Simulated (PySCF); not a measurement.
## Electronic structure of BClH4O2Si in real space

```xyz
9

O    -1.3049    0.2714    1.0433
B    -0.5538   -0.2218    0.0342
O    -0.9755   -1.2210   -0.7743
Si    1.2197    0.5726   -0.2940
Cl    2.4513    0.2614    1.2937
H    -2.1683   -0.1146    1.2119
H    -1.8412   -1.6064   -0.6141
H     1.9575    0.0322   -1.4433
H     1.2287    2.0322   -0.4825
```

Geometry: GFN2-xTB.

Method: PBE0/def2-SVPD, SCF density, gas phase (PySCF).

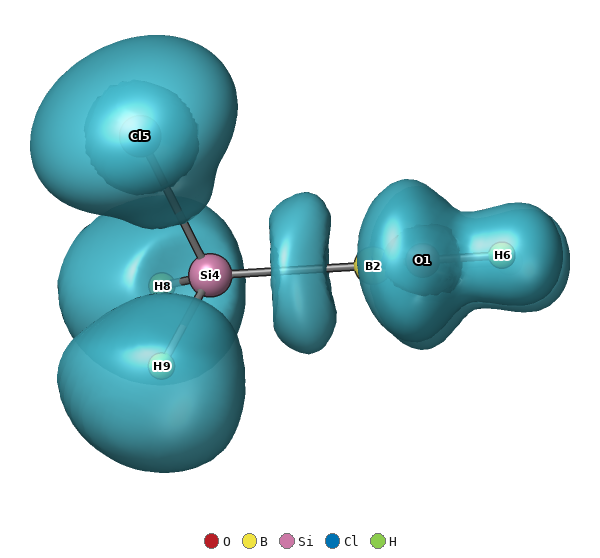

Figure 1. Isosurface of the ELF at 0.75 (cyan), seen from one side. Core shells and regions of very low density are left out.

> Where are the electrons localised?

The surface consists of one region between bonded B–Si atoms (shared pairs), two regions around hydrogen nuclei, one region on Cl in which the atom's valence shell and bonds are merged and two joined regions spread over several atoms (H, O), in which their bonds and any lone pairs are merged.


B–O (1.35 Å): the ELF peaks at about 0.90 between the atoms, as expected for a polar covalent bond. Si–B (1.97 Å): the ELF peaks at about 1 between the atoms (localised, covalent bonding).

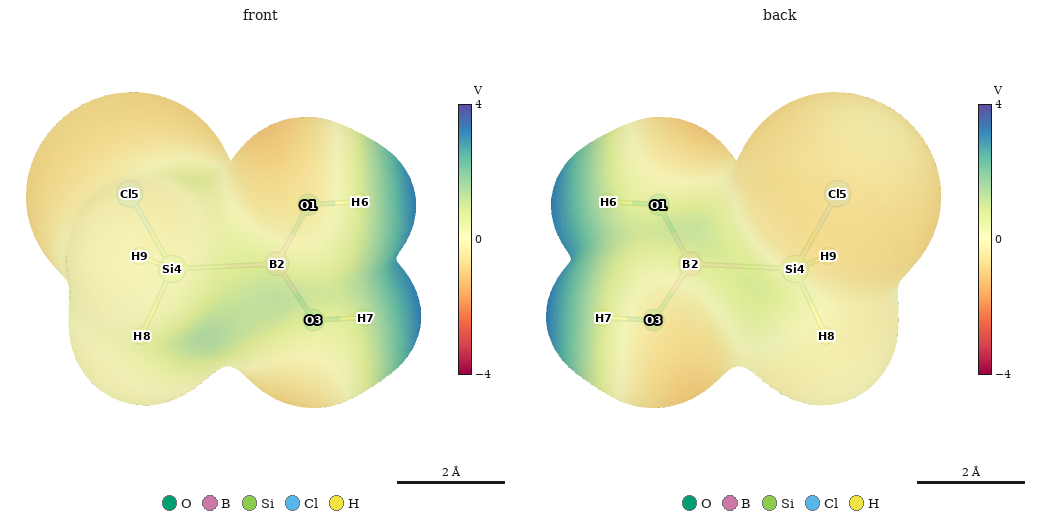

Figure 2. The molecular electrostatic potential painted on the density surface at 0.002 e/bohr³, seen from the front and from behind; the colour scale runs from red (negative) to blue (positive).

> Where is the surface potential most negative and most positive?

The most negative region (about −1.0 V, or −23 kcal/mol for a unit charge) lies over O1, the most positive (about +3.2 V, or +74 kcal/mol for a unit charge) over H6 and H7. O1 is a likely acceptor of a hydrogen bond.

> How polar is the molecule by this calculation?

Its dipole moment is 4.35 D.

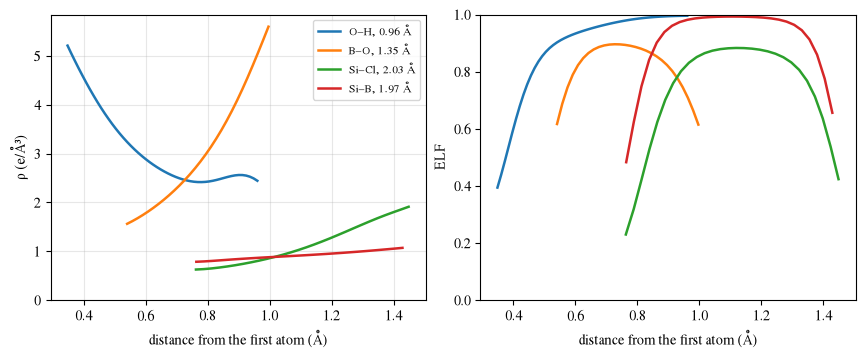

Figure 3. Electron density and electron localisation function along straight lines between neighbouring atoms. The curves leave out the atomic cores.

> What can be read from the curves?

O–H (0.96 Å): ρ at the midpoint is about 3.7 e/Å³; the ELF climbs to about 1 towards the hydrogen, as it does in any bond to H; an ordinary covalent bond to hydrogen.
B–O (1.35 Å): the density is about 2.1 e/Å³ at the midpoint; the ELF peaks at about 0.90 between the atoms: a polar covalent bond.
Si–Cl (2.03 Å): the density is about 0.88 e/Å³ at the midpoint; the ELF peaks at about 0.90 between the atoms: a polar covalent bond.
Si–B (1.97 Å): ρ at the midpoint is about 0.87 e/Å³; the ELF peaks at about 1 between the atoms, as expected for a covalent bond.

Run time: the TDDFT PBE0/def2-SVPD run behind this (9 atoms in its input) took 30 s (wall time) on one thread of Arm Neoverse N1, with a peak memory of 0.61 GiB. The host was shared, so the time is rough.
